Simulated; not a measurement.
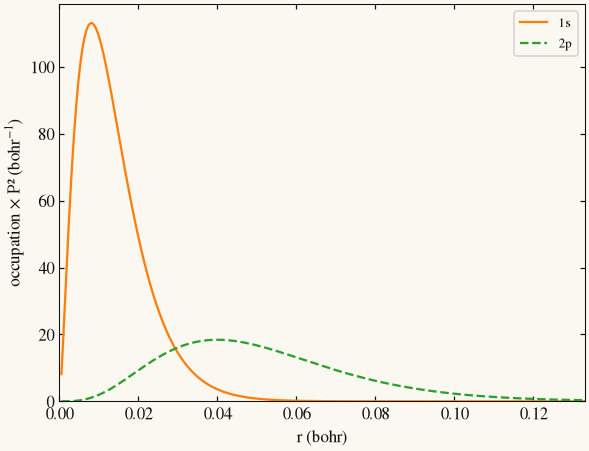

The U⁸⁷⁺ ion; electrons: [He] 2s2 2p1. All numbers are computed, not measured: scalar-relativistic Kohn-Sham, BLYP, spin-unpolarised, spherical densities, finite nucleus (the in-house radial solver).

The plot shows the radial probability densities P² of 1s and 2p, each times its occupation.

> What does the plot show?

1s: outer maximum at 0.00812 bohr, ⟨r⟩ = 0.0136 bohr, 0 nodes, eigenvalue −127.6 keV; 2p: outer maximum at 0.0400 bohr, ⟨r⟩ = 0.0511 bohr, 0 nodes, eigenvalue −28.36 keV.

The run behind this took 0.07 s (wall time) on one thread (processor not recorded).
